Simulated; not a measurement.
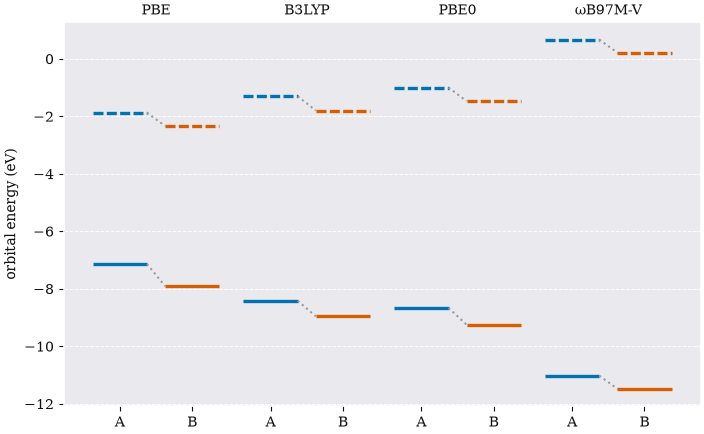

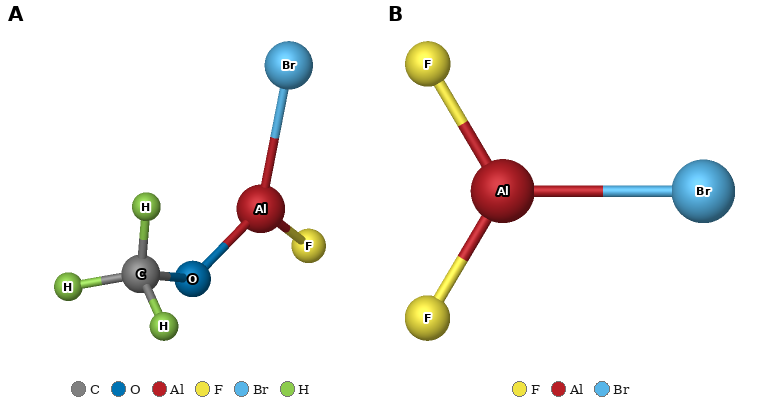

One change: A, CH₃AlBrFO (SMILES C[O][Al]([F])[Br]), becomes B, AlBrF₂ (SMILES [F][Al]([F])[Br]). CH₃O (bound through O) on Al is replaced by F. HOMO (solid) and LUMO (dashed) computed in def2-TZVPP at PBE0-D4/def2-TZVP geometries, both minima by their frequencies, gas phase. Empty levels above zero depend strongly on the basis.

Question: What does the change do to HOMO and LUMO?

Answer: PBE: the HOMO falls by 0.77 eV, the LUMO falls by 0.46 eV, and the separation goes from 5.27 to 5.57 eV. B3LYP: the HOMO falls by 0.54 eV, the LUMO falls by 0.50 eV, and the separation goes from 7.12 to 7.16 eV. PBE0: the HOMO falls by 0.58 eV, the LUMO falls by 0.47 eV, and the separation goes from 7.66 to 7.78 eV. ωB97M-V: the HOMO falls by 0.45 eV, the LUMO falls by 0.46 eV, and the separation goes from 11.69 to 11.69 eV.

Question: Do the functionals agree on the effect?

Answer: They agree on the direction for both levels; the HOMO shift lies between −0.77 and −0.45 eV and the LUMO shift between −0.50 and −0.46 eV, while the separations themselves differ by up to 6.4 eV between functionals.

Known limits of this run: one conformer of each flexible molecule.
